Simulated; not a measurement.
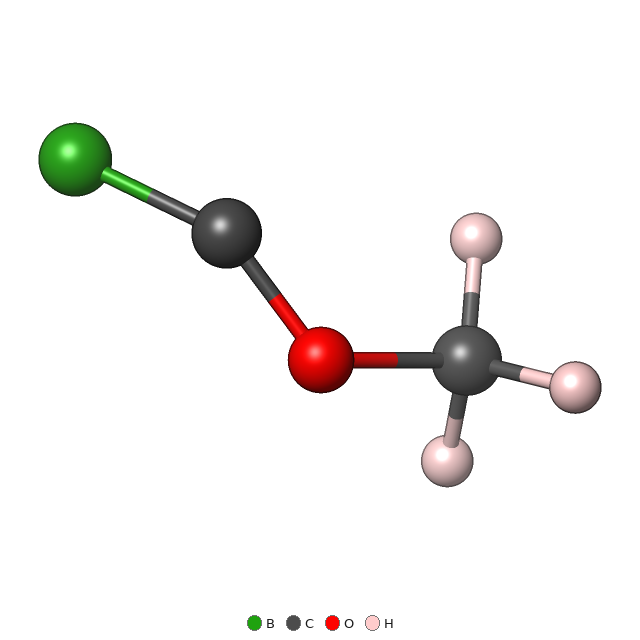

The computed structure is the end point of a PBE0-D4/def2-TZVP optimisation. No frequency run is at hand to confirm it as a minimum. Method: RKS PBE0-D4/def2-TZVPP.

Computed properties:

The species is C2H3BO.
- HOMO energy (Kohn–Sham orbital): −6.30 eV
- LUMO energy (Kohn–Sham orbital): −3.72 eV
- HOMO–LUMO gap: 2.58 eV
- dispersion correction: −8.6 kJ/mol

Time and hardware: a run of the PBE0-D4/def2-TZVPP calculation behind this (7 atoms in its input) took 7.5 s (wall time) on 2 threads of Intel Xeon at 2.5 GHz. The host was shared, and the program was a development build.
